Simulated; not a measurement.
AlBrF2···H2O

Input

```
crystal:
  periodic: [false, false, false]
  atoms:
    - { symbol: Al, position_ang: [0.0, 0.0, 0.0] }
    - { symbol: O, position_ang: [0.0, 0.0, 2.13] }
    - { symbol: H, position_ang: [-0.9095, -0.2814, 2.4671] }
    - { symbol: F, position_ang: [1.4635, 0.0, -0.845] }
    - { symbol: F, position_ang: [-1.4635, 0.0, -0.845] }
    - { symbol: Br, position_ang: [0.1215, 2.5689, 0.8545] }
    - { symbol: H, position_ang: [0.0592, 1.2514, 2.0086] }
basis:
  gaussian: { orbitals: def2-SVP }
hamiltonian:
  xc: pbe
  dispersion: d4
relax:
  f_tol: 0.15
  max_steps: 25
  restrain:
    - { distance: [0, 5], at: 2.41, k: 30.0 }
    - { distance: [6, 1], at: 1.01, k: 30.0 }
    - { distance: [0, 1], at: 2.98, k: 30.0 }
    - { distance: [6, 5], at: 2.75, k: 30.0 }
output:
  orbitals: {}
```

Run with:

```sh
dft run input.yaml --threads 2 --pin off --max-ram 3072MiB --backend cpu --events-out ev --progress --plain --runs-dir out
```

The fields are those of the run's last geometry, not of the input's.

Not at a stationary point (largest force 1.5 eV/Å).

Theory: RKS PBE-D4/def2-SVP.

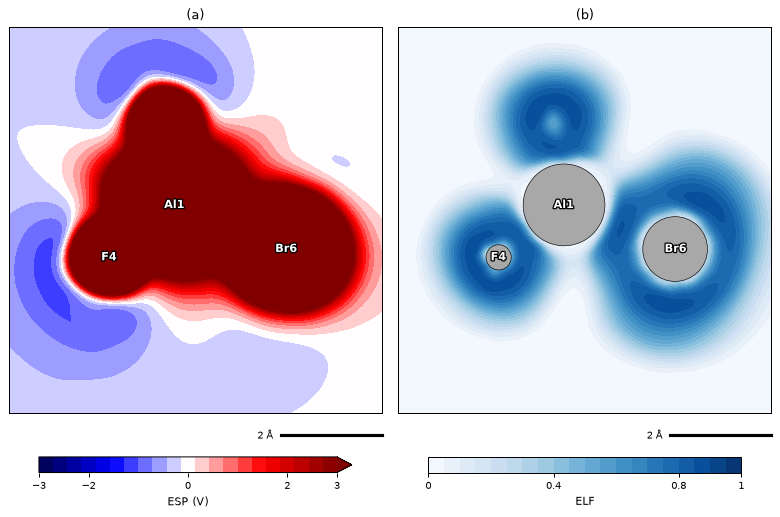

Figure 1. (a) molecular electrostatic potential; (b) ELF on the plane of atoms F4, Al1 and Br6. Grey discs cover the atomic cores in the ELF map.

> Read the bonding off the picture.

- The plane passes through Al, F and Br nuclei.
- Al–F (1.66 Å): the ELF peaks at about 0.85 in the valence shell of F, 0.5 Å from its nucleus, and is about 0.25 at the midpoint.
- Al–Br (2.37 Å): the ELF peaks at about 0.85 in the valence shell of Br, 1.2 Å from its nucleus, and is about 0.85 at the midpoint.
- The ELF also peaks beside Br6, F4 and F5, away from the bonds: lone-pair regions.
- Outside the dense part of the complex the potential is most negative (−1.1 V) near F4.

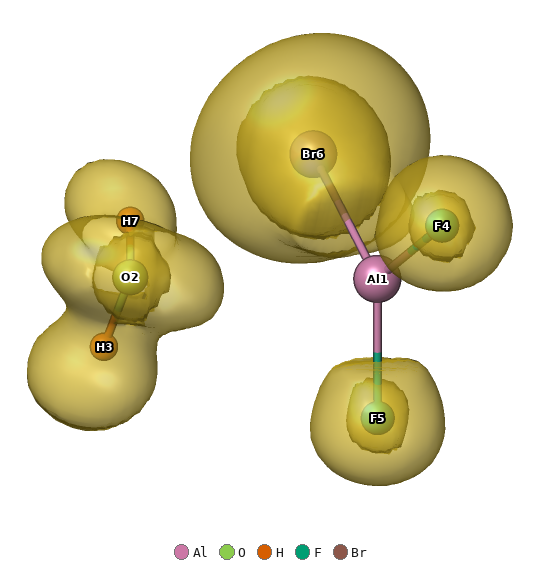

Figure 2. Isosurface of the ELF at 0.75 (yellow), seen at a tilt. Core shells and regions of very low density are left out.

> Identify the bonds, lone pairs and shells in this picture.

At this value the surface marks out one region on Br in which the atom's valence shell and bonds are merged, two regions wrapped around F (the valence shell of each) and one joined region spread over several atoms (H, O), in which their bonds and any lone pairs are merged. Profiles from the grid: Al1···O2 (2.95 Å): the ELF is about 0.20 at the midpoint.

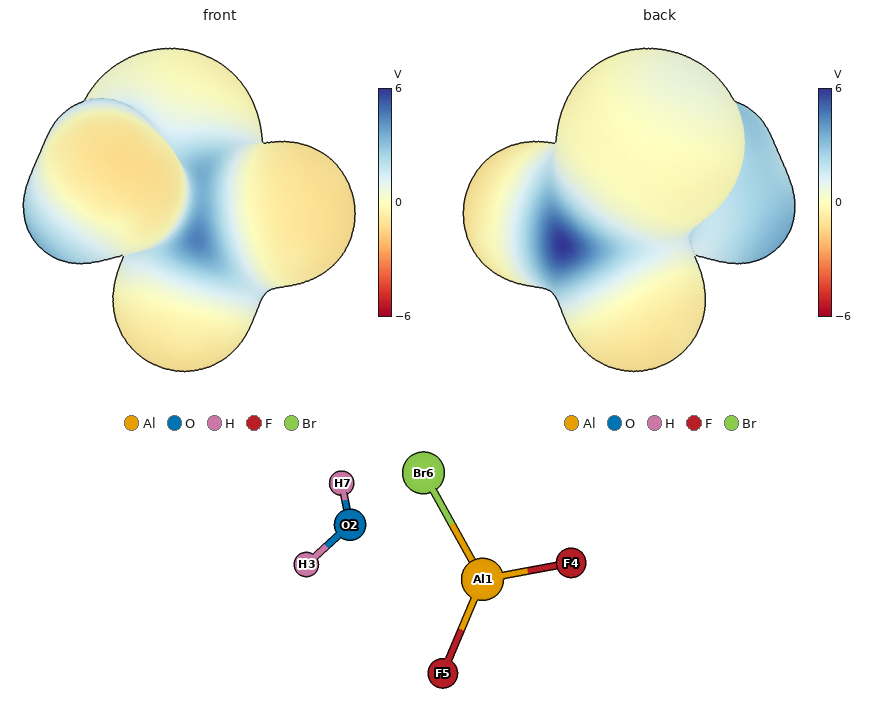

Figure 3. The electrostatic potential painted on the density surface at 0.004 e/bohr³, seen from the front and from behind; red is negative and blue positive. The bare structure is drawn below in the same view.

> Which sites attract a positive test charge, and which a negative one?

A positive charge is drawn to the negative regions and a negative charge to the positive ones. The most negative region (about −1.2 V) lies over O2, the most positive (about +5.4 V) over Al1. O2 is a likely acceptor of a hydrogen bond.

The PBE-D4/def2-SVP relaxation behind this (7 atoms in its input) took 20 s of wall time on 2 threads of Arm Neoverse V1, with a peak memory of 0.15 GiB. The host was shared, and the program was a development build.
